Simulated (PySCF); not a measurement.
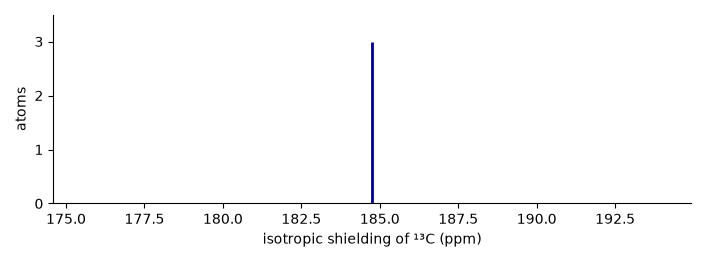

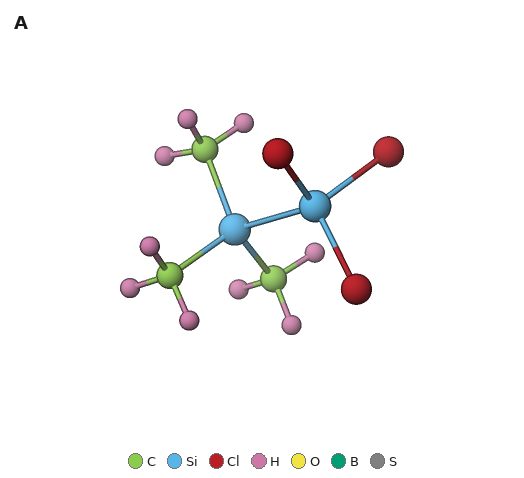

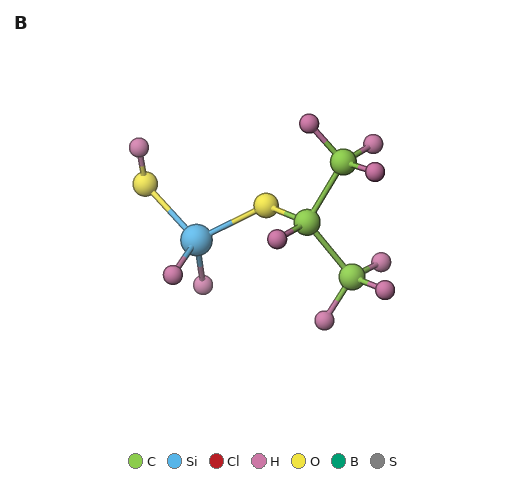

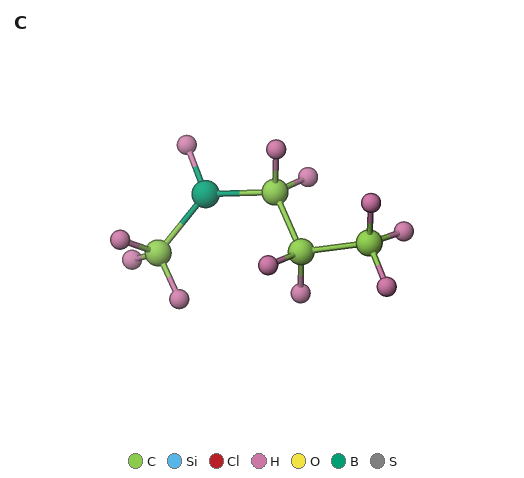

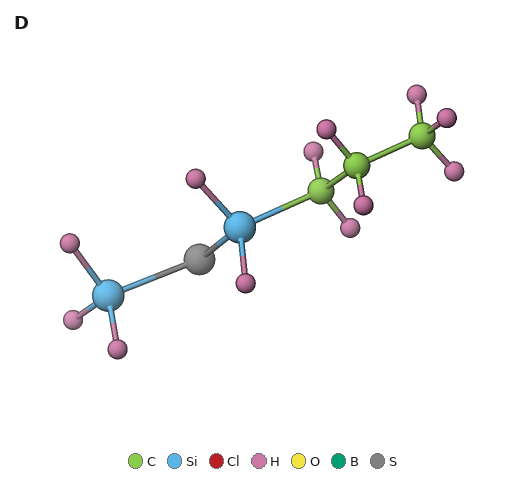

The sticks are computed shieldings of one of the molecules, for one fixed geometry (PBE0-D3(BJ)/def2-SVP) with near-equal lines merged to their mean. Low shielding means a high chemical shift. Method: GIAO LDA/pcSseg-1 NMR shielding, non-relativistic, gas phase (PySCF 2.14.0).

> Which molecule gives this pattern?

A, `C[Si](C)(C)[Si](Cl)(Cl)Cl`. Its 3 C atoms give lines at 184.8 (3 atoms) ppm.

Cost: 4 timed runs behind this (LDA/pcSseg-1 NMR shielding; inputs of 16 to 18 atoms) needed 14 to 40 s of wall time each, on one thread (processor not recorded).
